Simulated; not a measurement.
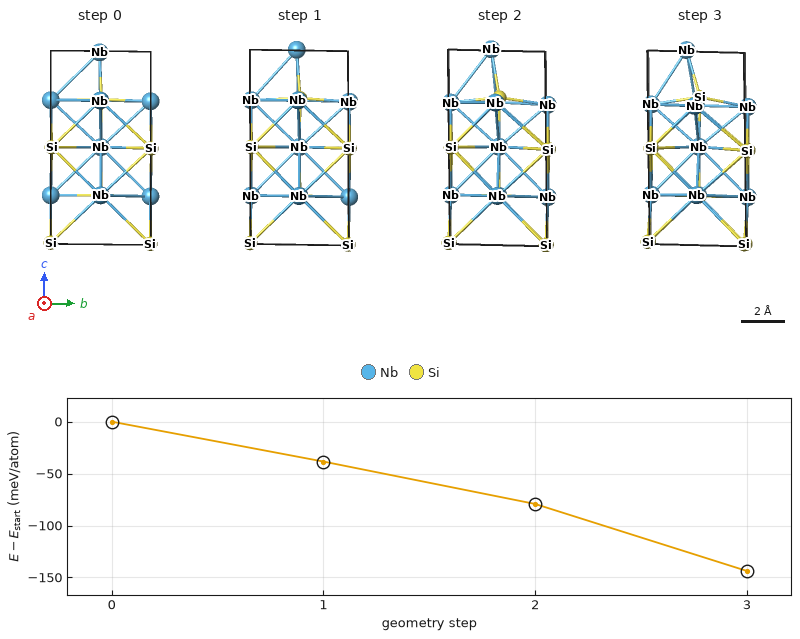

Frames of a relaxation of solid Nb3Si2 (a generated structure, set up in P1) (coarse preliminary run), marked on the history of the run. The picture is a ball-and-stick view of the cell of the calculation, seen along the a axis.

All numbers below come from an electronic-structure code, DFT PBE, scalar-relativistic, plane waves, PAW.

Input
```yaml
crystal:
  lattice:
    - [-4.5233373074, 0.0143024904, 0.0260174219]
    - [0.0260174219, 0.0260829873, -4.731544708]
    - [0.0286049808, -9.1643425303, 0.0521659747]
  atoms:
    - { symbol: Nb, position: [1.0000681637, 0.4953600021, 0.7443831362] }
    - { symbol: Nb, position: [1.0023003776, 0.4993538176, 0.2537788834] }
    - { symbol: Nb, position: [0.4964662419, 0.5009912441, 0.5034647979] }
    - { symbol: Nb, position: [0.4952192307, 0.4883682027, -0.0064961671] }
    - { symbol: Nb, position: [0.4953589564, 0.9997074099, 0.7435929914] }
    - { symbol: Nb, position: [0.4993335236, 0.998308937, 0.2514320243] }
    - { symbol: Si, position: [0.5163877242, 0.507912537, 0.7496838749] }
    - { symbol: Si, position: [0.4952734936, 0.5041165087, 0.2539182824] }
    - { symbol: Si, position: [1.0029034944, 0.9979507638, 1.0061438746] }
    - { symbol: Si, position: [-0.0033112063, 1.0079305772, 0.5000983019] }
basis:
  ecutwfc: 420
kpoints:
  mp_grid: { grid: [6, 6, 4] }
hamiltonian:
  xc: pbe
scf:
  occupations: { method: gaussian, width: 0.2 }
  lower_state_search: "off"
output:
  forces: true
  stress: true
  eigenvalues: true
relax:
  adjacent_minimum: "off"
  f_tol: 0.025
  max_steps: 60
  cell: { stress_tol: 0.25 }
```

Launched with:
```bash
dft run input.yaml --threads 1 --pin off --max-ram 2048MiB --backend cpu --events-out ev --progress --plain --runs-dir out
```

Describe the path.

Answer. The run was cut off at its time limit before the relaxation converged, so the last structure is only a point on the way. Nb4 moves most relative to the cell: 0.42 Å roughly along [0 −3 1]. Largest moves by element: Nb 0.42 Å, Si 0.34 Å. Cell: a 4.523 → 4.648 Å (+2.8 %), b 4.732 → 4.586 Å (−3.1 %), c 9.165 → 9.178 Å (+0.1 %), α 90.6° → 92.2°, β 90.4° → 90.8°, γ 90.6° → 92.3°. Volume −0.4 %. Near-neighbour distances that change, for instance: Nb1–Nb4 3.239 → 3.820 Å, Nb1–Nb5 3.262 → 2.798 Å, Nb5–Si9 3.315 → 3.714 Å, Nb4–Nb6 3.330 → 2.939 Å. Among the angles between lasting bonds that change: Nb5–Si7–Nb5 174.7° → 146.2°, Nb3–Si7–Nb4 174.3° → 154.2°, Nb4–Si7–Nb5 94.2° → 113.3°. The space group stays P1 (No. 1). After 3 geometry steps the energy has fallen by 144 meV per atom. The largest force component goes from 2.4 to 1.4 eV/Å. The pressure goes from 1.57 to 2.10 GPa. From step 0 to 1: Nb4 moves most (0.11 Å), volume +0.3 %, energy −38.4 meV per atom. From step 1 to 2: Nb1 moves most (0.20 Å), volume −0.1 %, energy −40.8 meV per atom. From step 2 to 3: Nb4 moves most (0.19 Å), volume −0.6 %, energy −64.5 meV per atom.

Timing: the PBE cell relaxation behind this (10 atoms in its input) was stopped at its time limit after 5.4 min of wall time on one thread of Arm Neoverse V2, with a peak memory of 0.79 GiB. The host was shared with other jobs. The program was a development build.
